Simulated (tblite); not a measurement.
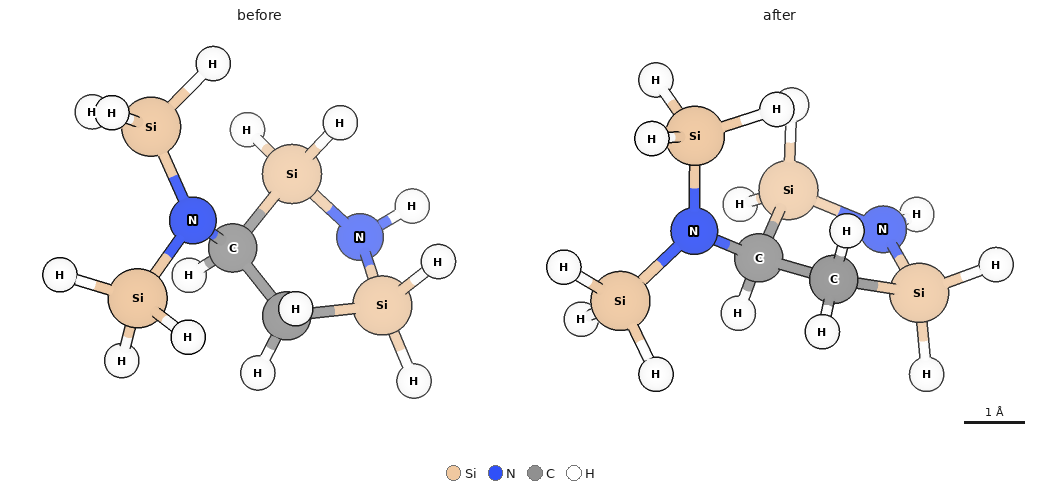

The structure of C₂H₁₄N₂Si₄ before (left) and after (right) a relaxation, at one scale.

The picture is a ball-and-stick view, seen at a tilt.

All numbers below come from tblite, GFN2-xTB geometry optimisation, gas phase. 

Q: Summarise the run.

A: An H atom moves most after the best rigid fit: 1.71 Å. Largest moves by element: H 1.71 Å, C 0.90 Å, Si 0.88 Å, N 0.40 Å. Among the contacts that change: Si–Si 3.228 → 3.488 Å, C–Si 1.831 → 1.910 Å, N–Si 1.812 → 1.735 Å, H–N 1.056 → 1.005 Å. Bond angles that change, for instance: Si–N–Si 97.5° → 118.3°, Si–N–H 109.5° → 121.0°, Si–N–H 111.6° → 120.7°. Among other motions, torsion angles change about C–Si by about 50°, C–C by about 30°. Over 277 geometry steps the energy falls by 1.146 eV.

The GFN2-xTB geometry optimisation behind this (22 atoms in its input) needed 5.9 s of wall time on one thread of Intel Xeon Platinum 8259CL, with a peak memory of 0.19 GiB. The host was shared, so the time is rough.
